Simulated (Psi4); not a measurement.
# CHBrF (SMILES F[CH]Br) at UM06-2X/6-31G(d) (density fitting with cc-pvtz-jkfit, spherical functions, sweep point 4)

What is the vertical doublet–quartet gap of CHBrF at UM06-2X/6-31G* (density fitting with cc-pvtz-jkfit, spherical functions, sweep point 4)? The job is set up through a Python script.

The results are computed with Psi4 1.11.

4 further runs of the same task are left out: 2 for a known fault of the program, 2 set aside as unsound or not needed.

### Step 1. The structure to begin with

The species is CHBrF (4 atoms), meant as a doublet with charge 0. SMILES: `F[CH]Br`. The coordinates come from a PBE0-D4/def2-TZVP relaxation.

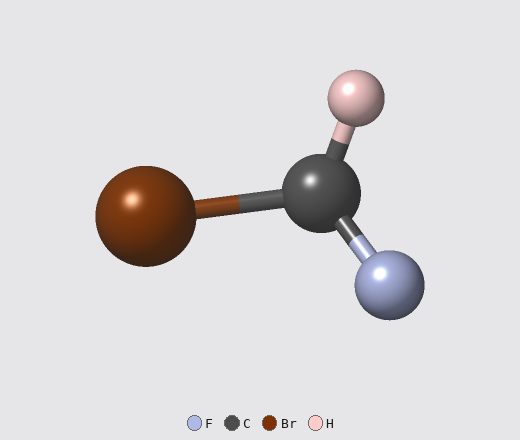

Viewed from a chosen angle; fluorine light blue, carbon dark grey, bromine brown, hydrogen pink.

### Step 2. A single-point energy at UM06-2X/6-31G(d) (density fitting with cc-pvtz-jkfit, spherical functions, sweep point 4)

Contents of job.py:

```python
import psi4

psi4.set_memory(1600000000)
psi4.set_num_threads(1)
psi4.set_output_file('chbrf.out', False)

molecule = psi4.geometry("""
0 2
F     -0.51646215    -1.97967709     1.49118288
C      0.42424351    -0.35621337    -0.15949288
Br    -1.94679585     1.64273892    -1.82453057
H      2.14370532     0.57920106     0.45447913
units au
symmetry c1
""")

psi4.set_options({
    'basis': '6-31G*',
    'reference': 'uks',
    'puream': True,
    'scf_type': 'df',
    'dft_radial_points': 99,
    'dft_spherical_points': 590,
    'df_basis_scf': 'cc-pvtz-jkfit',
    'maxiter': 150,
})

result = psi4.energy("M06-2X")
print('E =', round(result, 9))
```

Command:

```console
python job.py
```

chbrf.out:

```text
[...]
  Running in c1 symmetry.
[...]
  Nuclear repulsion =  155.414724264692836
[...]
  Multiplicity = 2
[...]
  Nalpha       = 26
  Nbeta        = 25
[...]
    Number of basis functions: 62
[...]
   @DF-UKS iter   1: -2712.03693182751704   -1.58881e+00   2.14919e-02 DIIS/ADIIS
[...]
   @DF-UKS iter  10: -2712.28344189647760   -7.46877e-09   3.51543e-07 DIIS
[...]
   @S^2 Observed:                7.539896607E-01
[...]
    Orbital Energies [Eh]
    ---------------------
    Alpha Occupied:
       1A   -485.305119     2A    -63.351220     3A    -57.176151
       4A    -57.174110     5A    -57.173680     6A    -25.288293
       7A    -10.685704     8A     -9.037669     9A     -6.861219
      10A     -6.851622    11A     -6.850521    12A     -2.872684
      13A     -2.869471    14A     -2.868582    15A     -2.860369
      16A     -2.860353    17A     -1.398722    18A     -0.928724
      19A     -0.763257    20A     -0.632580    21A     -0.595524
      22A     -0.583741    23A     -0.456362    24A     -0.402229
      25A     -0.371227    26A     -0.278990
    Alpha Virtual:
[...]
  @DF-UKS Final Energy: -2712.28344189647760
   => Energetics <=
    Nuclear Repulsion Energy =            155.4147242646928362
    One-Electron Energy =               -4082.7016276673916764
    Two-Electron Energy =                1265.7808751895067871
    DFT Exchange-Correlation Energy =     -50.7774136832854524
    Empirical Dispersion Energy =           0.0000000000000000
    VV10 Nonlocal Energy =                  0.0000000000000000
    Total Energy =                      -2712.2834418964775978
[...]
 Multipole Moments:
 ------------------------------------------------------------------------------------
     Multipole            Electronic (a.u.)      Nuclear  (a.u.)        Total (a.u.)
 ------------------------------------------------------------------------------------
 L = 1.  Multiply by 2.5417464519 to convert [e a0] to [Debye]
 Dipole X            :         -3.2938194            3.7188110            0.4249916
 Dipole Y            :          2.6984100           -2.4958808            0.2025291
 Dipole Z            :         -2.8283528            2.9056500            0.0772972
 Magnitude           :                                                    0.4770857
[...]
```

Standard output:

```text
E = -2712.283441896
```

It took 16 s on 1 thread of AMD EPYC 7R43 (Zen 3), shared host; peak memory 0.98 GiB.

### Step 3. The quartet at the same level

Contents of calc.py:

```python
import psi4

psi4.set_memory(1600000000)
psi4.set_num_threads(1)
psi4.set_output_file('psi4.out', False)

geom = psi4.geometry("""
0 4
F     -0.51646215    -1.97967709     1.49118288
C      0.42424351    -0.35621337    -0.15949288
Br    -1.94679585     1.64273892    -1.82453057
H      2.14370532     0.57920106     0.45447913
units bohr
symmetry c1
""")

psi4.set_options({
    'reference': 'uks',
    'puream': True,
    'scf_type': 'df',
    'dft_radial_points': 99,
    'dft_spherical_points': 590,
    'df_basis_scf': 'cc-pvtz-jkfit',
    'maxiter': 150,
})

E, wfn = psi4.energy("m06-2x/6-31G*", return_wfn=True)
print('E =', round(E, 9))
```

Command:

```console
python calc.py
```

psi4.out:

```text
[...]
  Running in c1 symmetry.
[...]
  Nuclear repulsion =  155.414724264692836
[...]
  Multiplicity = 4
[...]
  Nalpha       = 27
  Nbeta        = 24
[...]
    Number of basis functions: 62
[...]
   @DF-UKS iter   1: -2711.81480920280637   -1.36669e+00   2.09671e-02 DIIS/ADIIS
[...]
   @DF-UKS iter  11: -2712.04108040029450   -7.15049e-08   8.04081e-07 DIIS
[...]
   @S^2 Observed:                3.757342501E+00
[...]
    Orbital Energies [Eh]
    ---------------------
    Alpha Occupied:
       1A   -485.368537     2A    -63.411405     3A    -57.239637
       4A    -57.234496     5A    -57.232610     6A    -25.257983
       7A    -10.592858     8A     -9.098189     9A     -6.927769
      10A     -6.911851    11A     -6.905810    12A     -2.937739
      13A     -2.933483    14A     -2.929198    15A     -2.918445
      16A     -2.917322    17A     -1.370057    18A     -0.981864
      19A     -0.756680    20A     -0.607794    21A     -0.590420
      22A     -0.567667    23A     -0.465326    24A     -0.455160
      25A     -0.434608    26A     -0.266691    27A     -0.123249
    Alpha Virtual:
[...]
  @DF-UKS Final Energy: -2712.04108040029450
   => Energetics <=
    Nuclear Repulsion Energy =            155.4147242646928362
    One-Electron Energy =               -4081.1951709045920325
    Two-Electron Energy =                1264.5337160246187977
    DFT Exchange-Correlation Energy =     -50.7943497850137717
    Empirical Dispersion Energy =           0.0000000000000000
    VV10 Nonlocal Energy =                  0.0000000000000000
    Total Energy =                      -2712.0410804002940495
[...]
 Multipole Moments:
 ------------------------------------------------------------------------------------
     Multipole            Electronic (a.u.)      Nuclear  (a.u.)        Total (a.u.)
 ------------------------------------------------------------------------------------
 L = 1.  Multiply by 2.5417464519 to convert [e a0] to [Debye]
 Dipole X            :         -3.5797732            3.7188110            0.1390377
 Dipole Y            :          2.8500634           -2.4958808            0.3541826
 Dipole Z            :         -3.0366686            2.9056500           -0.1310186
 Magnitude           :                                                    0.4024210
[...]
```

On the terminal:

```text
E = -2712.0410804
```

It took 19 s on 1 thread of AMD EPYC 7R43 (Zen 3), shared host; peak memory 0.98 GiB.

### Step 4. Summary of results

Level: UM06-2X/6-31G* (density fitting with cc-pvtz-jkfit, spherical functions, sweep point 4).

```
                                        quantity           value
                           doublet: total energy  -2712.28344 Eh
                          doublet: dipole moment          1.21 D
     doublet: HOMO energy (highest over α and β)        -7.59 eV
      doublet: LUMO energy (lowest over α and β)        -0.60 eV
                                   doublet: ⟨S²⟩           0.754
                           quartet: total energy  -2712.04108 Eh
                          quartet: dipole moment          1.02 D
     quartet: HOMO energy (highest over α and β)        -3.35 eV
                                   quartet: ⟨S²⟩           3.757
vertical energy of the quartet above the doublet        6.595 eV
```

What this shows: At this shape the quartet lies 6.59 eV (636 kJ/mol) above the doublet.
